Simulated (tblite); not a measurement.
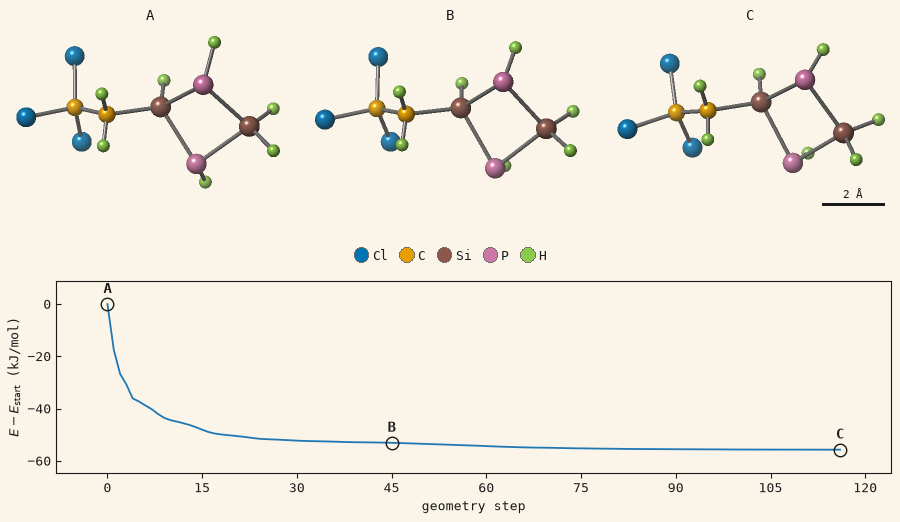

Frames of a relaxation of C2H7Cl3P2Si2, marked on the history of the run. The picture is a ball-and-stick view, seen at a tilt.

Theory: GFN2-xTB geometry optimisation, gas phase (tblite). 

What happens along the run?

Answer. The largest move after the best rigid fit is that of an H atom, 1.02 Å. Largest moves by element: H 1.02 Å, Cl 0.45 Å, P 0.43 Å, Si 0.30 Å, C 0.23 Å. Among the contacts that change: Cl–Si 3.351 → 3.102 Å, P–Si 2.186 → 2.261 Å, H–P 1.441 → 1.379 Å, C–Si 1.856 → 1.910 Å. Bond angles that change, for instance: Si–P–H 117.2° → 96.4°, Si–P–H 111.8° → 95.7°, Si–P–H 111.0° → 96.9°. Among other motions, torsion angles change about P–Si by about 25°, P–Si by about 25°, P–Si by about 25°. The energy falls by 55.7 kJ/mol in 116 geometry steps. Cost: 3.3 s on 1 thread of Arm Neoverse N1 (shared host). From step 0 to 45: an H atom moves most (0.56 Å), energy −53.1 kJ/mol. From step 45 to 116: an H atom moves most (0.57 Å), energy −2.63 kJ/mol.

```tsv
step	E − E(0), kJ/mol
0	0.00
1	-17.45
2	-26.66
3	-30.78
4	-36.11
5	-37.30
6	-38.79
7	-40.21
8	-42.05
9	-43.57
10	-44.43
16	-48.96
21	-50.64
27	-51.89
32	-52.43
38	-52.81
43	-52.99
49	-53.40
55	-53.90
60	-54.35
66	-54.85
71	-55.04
77	-55.28
83	-55.46
88	-55.52
94	-55.59
99	-55.65
105	-55.69
110	-55.70
116	-55.72
```
